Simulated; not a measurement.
# Electron bands of 1T-HgF₂ monolayer in an electric field

1T-HgF₂ monolayer; a = 3.666 Å in the plane. Computed with PBE (a plane-wave cutoff of 420 eV and 18 × 18 × 1 k-points). The field stands at right angles to the layer. Each panel has its zero at its own valence-band top.

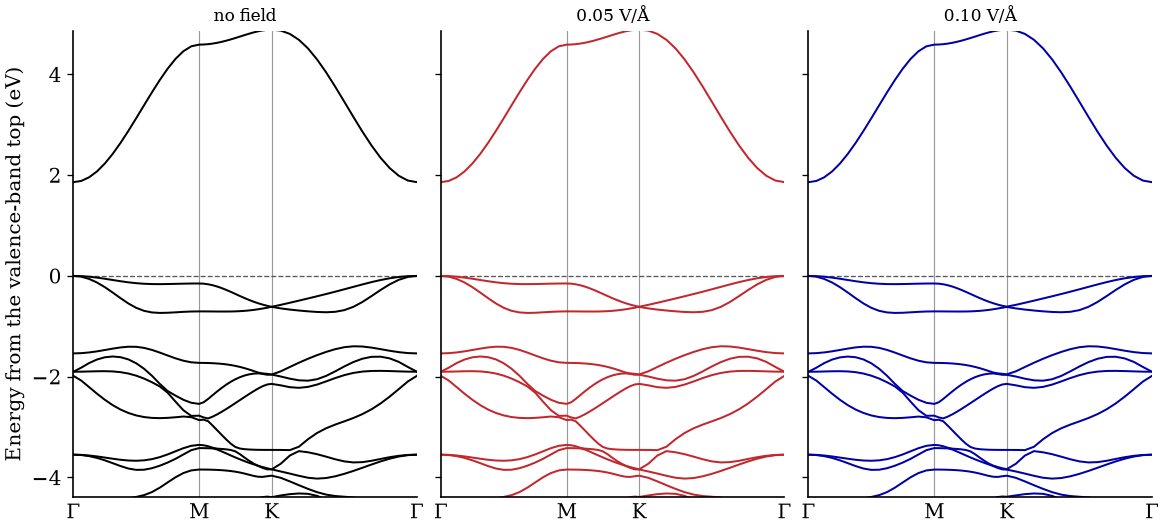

| field | gap on the path (eV) | smallest vertical gap (eV) | valence top | conduction bottom |
| --- | --- | --- | --- | --- |
| no field | 1.86 | 1.86 | Γ | Γ |
| 0.05 V/Å | 1.86 | 1.86 | Γ | Γ |
| 0.10 V/Å | 1.86 | 1.86 | Γ | Γ |

The gap on this path changes by less than 0.01 eV. Gaps from PBE tend to fall short of measured ones, often by a third or more. Spin–orbit coupling is left out.

Run times and hardware (PBE-D3(BJ), HgF2, 3 atoms, k-mesh 18×18×1, cutoff 420 eV), all on 2 threads of Intel Xeon Platinum 8375C at 2.90GHz (Ice Lake), shared host:

| run | runs | wall time |
| --- | --- | --- |
| SCF, bands and DOS | 1 | 19 s |
| SCF and bands | 2 | 11 to 13 s each |
